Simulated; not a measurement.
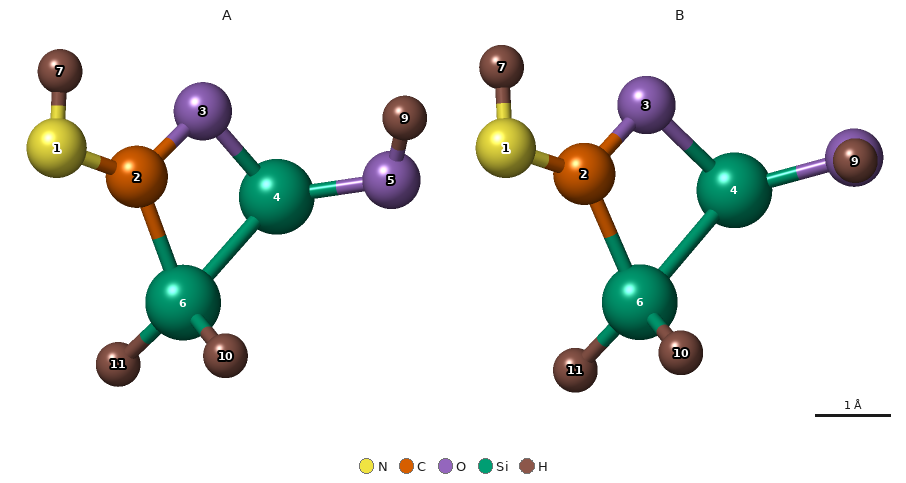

Two geometries of CH$_{5}$NO$_{2}$Si$_{2}$, drawn at one scale. One is the start of a relaxation, the other its converged end. A ball-and-stick model, seen at a tilt.

The calculation used RKS PBE-D4/STO-3G. (no spin polarisation; force threshold 0.02 eV/Å; at most 40 steps)

> Which of the two is the end point?

Structure B is the relaxed one. The run prepares the start of a later molecular dynamics calculation, from a guessed geometry. The atom that moves furthest after the best rigid fit is an H atom (0.61 Å). Largest moves by element: H 0.61 Å, O 0.40 Å, Si 0.18 Å, C 0.09 Å, N 0.09 Å. Near-neighbour distances that change, for instance: O–Si 1.656 → 1.803 Å, Si–Si 2.121 → 2.260 Å, O–Si 1.634 → 1.718 Å, C–Si 1.832 → 1.910 Å. Bond angles that change, for instance: Si–O–H 116.5° → 104.0°, O–Si–H 108.8° → 103.0°, H–Si–H 114.8° → 109.7°. Among other motions, torsion angles change about O–Si by about 65°. After 9 geometry steps the energy has fallen by 114.5 kJ/mol. Largest force component: 3.8 eV/Å at the start, 0.0067 eV/Å at the end. The run took 35 s on 1 thread of Arm Neoverse V1, on a shared host, peak memory 0.15 GiB.

Limits of the set-up: STO-3G is a minimal basis, so the numbers are rough.
